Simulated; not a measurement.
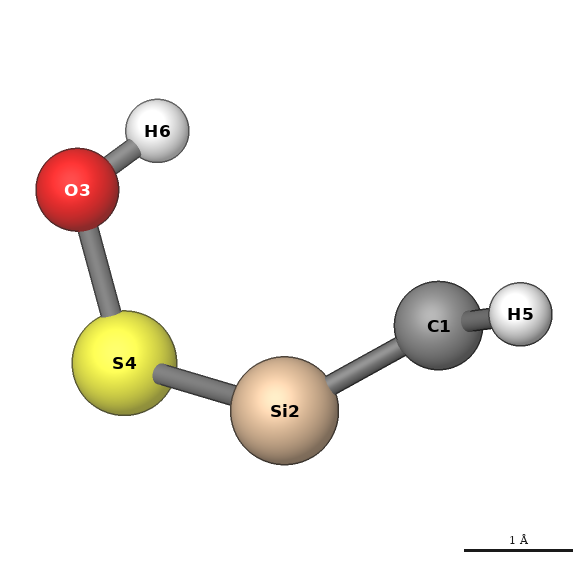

Numbered structure. Computed geometry: PBE-D4/def2-SVP optimisation. No frequency run is at hand to confirm it as a minimum.

**How are the neighbours of atom 1 arranged?**

C1 has 2 neighbours (Si2 at 1.68, H5 at 1.10 Å); the arrangement is bent.

**How are the neighbours of atom 2 arranged?**

Si2 has 2 neighbours (C1 at 1.68, S4 at 2.15 Å); the arrangement is bent.

**How are the neighbours of atom 4 arranged?**

S4 has 2 neighbours (Si2 at 2.15, O3 at 1.70 Å); the arrangement is bent.

**What is the geometry at O3?**

O3 has 2 neighbours (S4 at 1.70, H6 at 0.98 Å); the arrangement is bent.

**What is the dihedral angle C1–Si2–S4–O3?**

55° in size, that is gauche.

Timing: a run of the calculation behind this (6 atoms in its input) took 22 s on 2 threads of Intel Xeon Platinum 8259CL. The host was shared with other jobs. The program was a development build.
